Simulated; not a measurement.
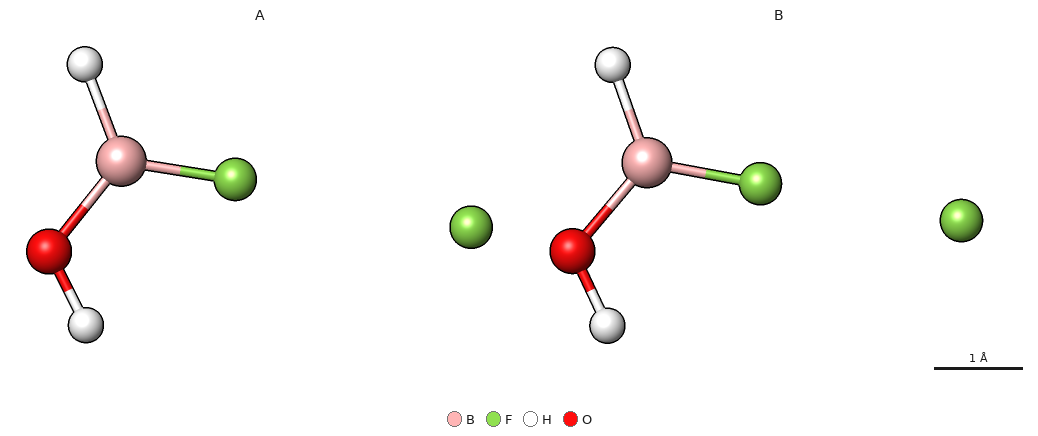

Two geometries of BH₂OF₂ (multiplicity 2), drawn at one scale. One is the start of a relaxation, the other its converged end. Style: ball-and-stick. Shown face on.

Level of theory: UHF/def2-SVP. Set-up: collinear spin; force threshold 0.03 eV/Å; at most 50 steps.

Which of the two is the end point?

Answer. Structure A is the relaxed one. The run was meant to prepare an end point of a later path (reaction) calculation, from a guessed geometry; whether the relaxed structure still is that end point isn't judged here. The largest move after the best rigid fit is that of an F atom, 0.34 Å. By element the largest moves are F 0.34 Å, H 0.10 Å, B 0.08 Å, O 0.05 Å. After 4 accepted moves (5 points after the start) the energy has fallen by 3.92 kJ/mol. Largest force component: 0.27 eV/Å at the start, 0.017 eV/Å at the end. The line search rejected the trial step at point 3 of the run, counted from 0. The run took 14 s on 1 thread of Arm Neoverse V1, on a shared host, peak memory 0.13 GiB.

Limits of the set-up: the start holds two separate molecules, 2.3 Å apart at their closest, whose relative position is a soft coordinate and is computed without a dispersion correction; Hartree-Fock leaves out electron correlation.
